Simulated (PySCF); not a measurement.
Spin–spin coupling calculation, with input and output: C3F4N2O

- system: C3F4N2O, SMILES Fc1nc(C(F)(F)F)no1
- method: LDA/pcSseg-0 indirect spin-spin coupling, non-relativistic, gas phase (PySCF 2.14.0)

The geometry comes from this level: GFN2-xTB. Figures and captions count atoms from 1; the log counts them from 0 in places.

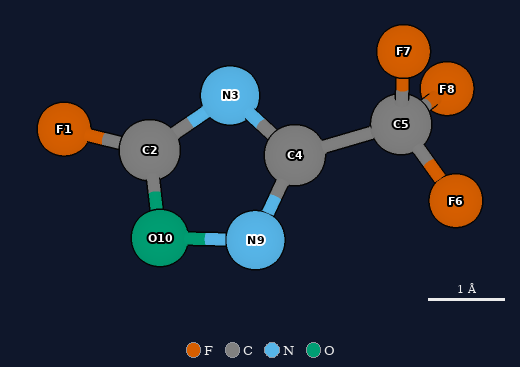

The structure (ball-and-stick view, seen at a tilt; atoms are numbered from 1 in the order of the input). Bond lengths as drawn: C–C 1.50 Å, C–F 1.29 to 1.34 Å, C–N 1.29 to 1.36 Å, C–O 1.33 Å and N–O 1.35 Å.

### Summary

| quantity | value |
| --- | --- |
| outcome | converged |
| total energy | −691.857502 hartree |
| HOMO | −8.24 eV |
| LUMO | −3.37 eV |
| dipole moment | 1.55 D |
| hardware | 1 CPU thread, shared host |
| wall time | 7 s |
| peak memory | 0.38 GiB |

### Remarks

Settings chosen away from the usual ones: LDA/pcSseg-0.

### The input
```
{"job": {"kind": "j", "xc": "LDA", "basis": "pcSseg-0"}, "charge": 0, "multiplicity": 1}
F      3.089503     0.582742     0.467673
C      1.898602     0.177500     0.180716
N      0.780739     0.752037     0.474694
C     -0.117351    -0.115127    -0.065548
C     -1.598736     0.116497     0.000151
F     -2.285451    -0.965082    -0.360806
F     -1.965103     1.113229    -0.811261
F     -1.986548     0.445184     1.232240
N      0.433025    -1.140168    -0.647329
O      1.760203    -0.962157    -0.493057
```

The first line tells a small driver script what to run in PySCF; the rest is the geometry in Å.

Launched with:
```bash
OMP_NUM_THREADS=1 python <driver script> task.json out
```

### Log
```
coarse grid: 10816 points
cycle   1  E = -691.7721710330  dE =  2.212e+00  |g| = 1.002e+00  |ddm| = 4.155e+00
cycle   2  E = -691.1478550508  dE =  6.243e-01  |g| = 2.156e+00  |ddm| = 3.523e+00
cycle   3  E = -691.9875167971  dE = -8.397e-01  |g| = 1.671e-01  |ddm| = 1.993e+00
cycle   4  E = -691.9875221932  dE = -5.396e-06  |g| = 1.607e-01  |ddm| = 2.997e-01
cycle   5  E = -691.9929811702  dE = -5.459e-03  |g| = 3.964e-02  |ddm| = 1.915e-01
cycle   6  E = -691.9933116067  dE = -3.304e-04  |g| = 8.803e-03  |ddm| = 4.642e-02
cycle   7  E = -691.9933223094  dE = -1.070e-05  |g| = 3.988e-03  |ddm| = 1.208e-02
cycle   8  E = -691.9933259971  dE = -3.688e-06  |g| = 1.022e-03  |ddm| = 4.831e-03
final grid: 113232 points
cycle   9  E = -691.8574989112  dE = -2.459e-05  |g| = 4.170e-03  |ddm| = 2.009e-02
cycle  10  E = -691.8574845753  dE =  1.434e-05  |g| = 9.054e-03  |ddm| = 1.151e-02
cycle  11  E = -691.8575018419  dE = -1.727e-05  |g| = 1.341e-03  |ddm| = 9.178e-03
cycle  12  E = -691.8575022039  dE = -3.620e-07  |g| = 3.528e-04  |ddm| = 1.578e-03
cycle  13  E = -691.8575022182  dE = -1.436e-08  |g| = 2.187e-04  |ddm| = 5.068e-04
cycle  14  E = -691.8575022281  dE = -9.837e-09  |g| = 5.684e-05  |ddm| = 2.502e-04
cycle  15  E = -691.8575022288  dE = -6.758e-10  |g| = 1.308e-05  |ddm| = 6.134e-05
```

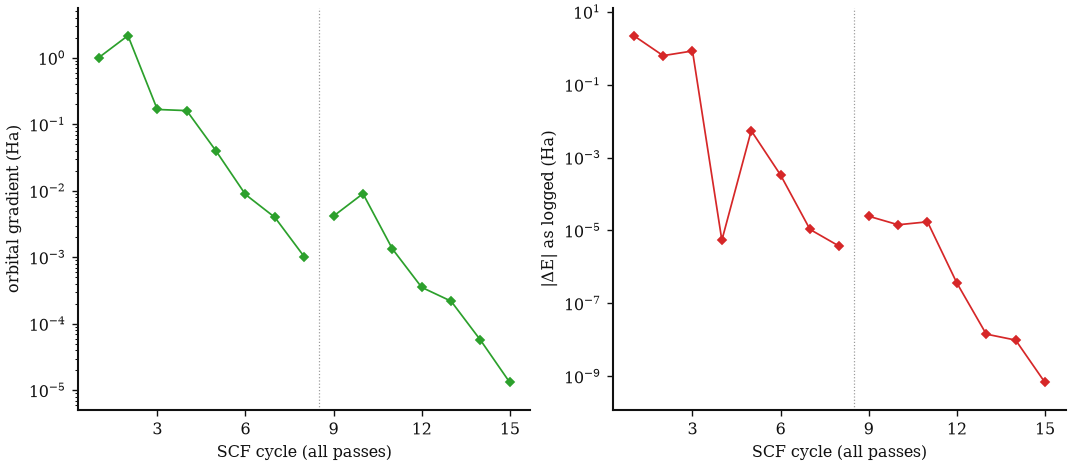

Convergence of the self-consistent field: orbital gradient and size of the energy change against the SCF cycle. The dotted line marks the change from a coarse to the final integration grid. The first 8 cycles use a coarse grid, the final grid takes over at cycle 9, and the field converges after 15 cycles in all.

```
converged SCF energy = -691.8575022288

Indirect spin-spin couplings (Hz)
  i      j    bonds     total        FC       PSO       DSO        SD
  0 F    1 C    1   -575.017  -532.216   -41.749     1.391    -2.443
  0 F    2 N    2    -66.060   -73.249    10.960     0.065    -3.836
  0 F    3 C    3     17.844    23.530    -3.454    -0.366    -1.865
  0 F    4 C    4      0.160     0.269    -0.020    -0.189     0.100
  0 F    5 F    5      1.711     0.774     0.637    -0.980     1.280
  0 F    6 F    5     -1.738    -0.933    -0.633    -0.718     0.545
  0 F    7 F    5     -1.576    -0.933    -0.053    -0.676     0.086
  0 F    8 N    3     20.924    10.875    11.202     0.194    -1.348
  0 F    9 O    2      1.088   -27.103    31.498     0.027    -3.333
  1 C    5 F    4      6.917     7.142     0.054    -0.232    -0.047
  1 C    6 F    4     -0.617    -0.606    -0.005    -0.138     0.132
  1 C    7 F    4     -1.230    -1.228     0.095    -0.139     0.043
  2 N    5 F    3     -6.825    -5.233    -1.150     0.110    -0.553
  2 N    6 F    3      1.778     1.037     0.553    -0.045     0.233
  2 N    7 F    3      1.454     0.697     0.812    -0.088     0.034
  3 C    5 F    2     82.328    81.052    -0.232     0.307     1.200
  3 C    6 F    2     82.002    80.280    -0.276     0.342     1.657
  3 C    7 F    2     83.244    81.375    -0.153     0.331     1.692
  4 C    5 F    1   -521.249  -488.607   -41.703     1.674     7.387
  4 C    6 F    1   -518.368  -487.243   -40.146     1.666     7.355
  4 C    7 F    1   -522.806  -489.741   -41.820     1.672     7.083
  5 F    6 F    2    214.366   160.431   -11.850     0.063    65.722
  5 F    7 F    2    205.361   152.815   -12.287     0.062    64.772
  5 F    8 N    3     -1.571    -1.113     0.100    -0.116    -0.441
  5 F    9 O    4     -0.431    -0.612     0.178     0.115    -0.112
  6 F    7 F    2    218.845   172.810   -20.322     0.071    66.285
  6 F    8 N    3     -4.604    -5.048    -0.664     0.038     1.069
  6 F    9 O    4     -0.993    -1.758    -0.014     0.125     0.654
  7 F    8 N    3     -4.608    -4.428    -1.077     0.084     0.815
  7 F    9 O    4     -2.067    -1.062    -1.204     0.142     0.056
```

Hardware used: one thread of Arm Neoverse V2. The machine was shared with other jobs.
